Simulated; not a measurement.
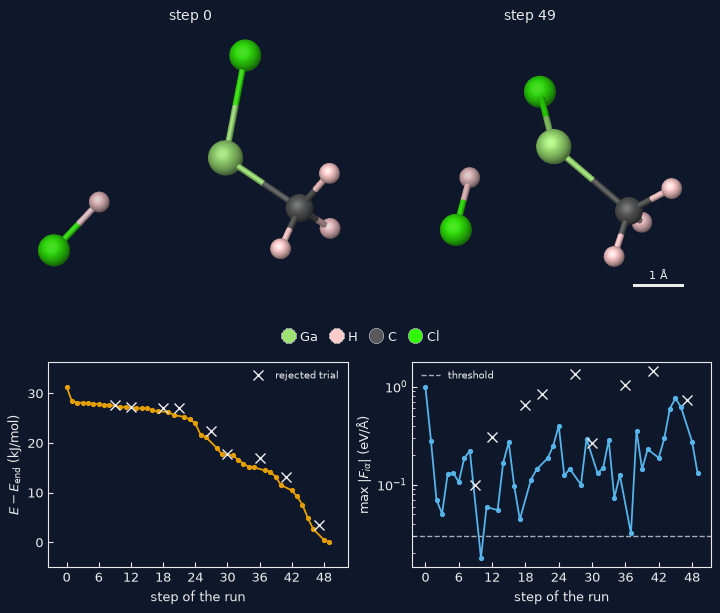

First and last geometry of a relaxation of CH$_{4}$Cl$_{2}$Ga (multiplicity 2), with the history of the run. A ball-and-stick model, seen from a free direction.

The run was meant to prepare an end point of a later path (reaction) calculation, from a guessed geometry; whether the relaxed structure still is that end point isn't judged here.

These are results of UKS PBE0-D4/def2-SVP, not measurements. Settings: collinear spin; force threshold 0.03 eV/Å; at most 50 steps.

Q: Did the run converge, and what did it change?

A: The relaxation stopped without meeting its thresholds, so the last structure isn't shown to be converged. It used up its limit of 50 steps. The energy falls by 31.4 kJ/mol in 40 accepted moves (49 points after the start). The largest force component goes from 0.99 to 0.13 eV/Å. The line search rejected the trial steps at points 9, 12, 18, 21, 27, 30, 36, 41 and more of the run, counted from 0. The forces were under the threshold at step 10 (counted from 0), but the run went on from there. The atom that moves furthest after the best rigid fit is a Cl atom (1.38 Å). By element the largest moves are Cl 1.38 Å, Ga 0.93 Å, H 0.91 Å, C 0.20 Å. Some distances before and after: Cl–Ga 3.986 → 2.846 Å, Cl–Ga 2.184 → 2.257 Å, Cl–H 1.335 → 1.318 Å. Among the angles between lasting bonds that change: C–Ga–Cl 117.3° → 114.2°. Among other motions, groups turn about C–Ga by about 65°.

| step | E − E(0), kJ/mol | largest force component, eV/Å | note |
| --- | --- | --- | --- |
| 0 | 0.00 | 0.9925 |  |
| 1 | -2.92 | 0.2820 |  |
| 2 | -3.21 | 0.0700 |  |
| 3 | -3.26 | 0.0509 |  |
| 4 | -3.28 | 0.1286 |  |
| 5 | -3.42 | 0.1328 |  |
| 6 | -3.53 | 0.1064 |  |
| 7 | -3.69 | 0.1878 |  |
| 8 | -3.71 | 0.2217 |  |
| 9 | -3.64 | 0.1006 | rejected |
| 10 | -4.05 | 0.0180 |  |
| 12 | -4.06 | 0.3094 | rejected |
| 14 | -4.39 | 0.1678 |  |
| 16 | -4.71 | 0.0961 |  |
| 18 | -4.39 | 0.6551 | rejected |
| 20 | -5.72 | 0.1432 |  |
| 22 | -6.10 | 0.1864 |  |
| 24 | -7.36 | 0.3992 |  |
| 26 | -10.16 | 0.1452 |  |
| 28 | -12.33 | 0.1001 |  |
| 31 | -13.80 | 0.1305 |  |
| 33 | -15.50 | 0.2857 |  |
| 35 | -16.28 | 0.1255 |  |
| 37 | -16.86 | 0.0320 |  |
| 39 | -18.16 | 0.1448 |  |
| 41 | -18.22 | 1.4417 | rejected |
| 43 | -22.11 | 0.2973 |  |
| 45 | -26.43 | 0.7617 |  |
| 47 | -27.87 | 0.7345 | rejected |
| 49 | -31.36 | 0.1304 |  |

Limits of the set-up: the start holds two separate molecules, 2.8 Å apart at their closest, whose relative position is a soft coordinate.

Run time: the PBE0-D4/def2-SVP relaxation behind this (8 atoms in its input) lasted 2.1 min of wall time on 4 threads of Arm Neoverse V1, with a peak memory of 0.35 GiB. Command: `dft run input.yaml --threads 4 --pin off --max-ram 5120MiB --backend cpu --events-out ev --progress --plain --runs-dir out`. The host was shared with other jobs. The program was a development build.
